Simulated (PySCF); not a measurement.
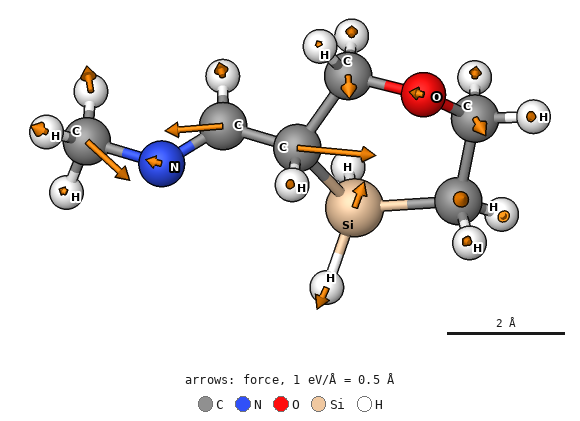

Starting geometry of C6H13NOSi with the computed forces as orange arrows. A ball-and-stick model, seen at a tilt.

The start comes from GFN2-xTB. Its atoms were then displaced at random by about 0.01 Å.

Level of theory: PBE0-D3(BJ)/def2-SVP geometry optimisation, gas phase in PySCF 2.14.0, density-fitted response routines. 

What follows when this structure is relaxed?

Answer. It isn't relaxed: the largest force vector, on a C atom, is 2.86 eV/Å. The final displacements have little in common with the starting forces (cosine between the two patterns 0.28). An H atom moves most after the best rigid fit: 0.14 Å. Largest moves by element: H 0.14 Å, N 0.07 Å, Si 0.06 Å, C 0.06 Å, O 0.01 Å. Some distances before and after: C–C 1.425 → 1.489 Å, H–Si 1.448 → 1.493 Å, C–H 1.076 → 1.109 Å, C–C 1.559 → 1.538 Å. Bond angles that change, for instance: N–C–H 105.5° → 109.6°, C–C–H 112.0° → 108.2°, H–C–H 112.1° → 108.6°. The energy falls by 4.96 kcal/mol in 5 geometry steps.

Run time: the PBE0-D3(BJ)/def2-SVP geometry optimisation behind this (22 atoms in its input) needed 1.7 min (wall time) on one thread of Arm Neoverse V2, with a peak memory of 0.87 GiB. The host was shared with other jobs.
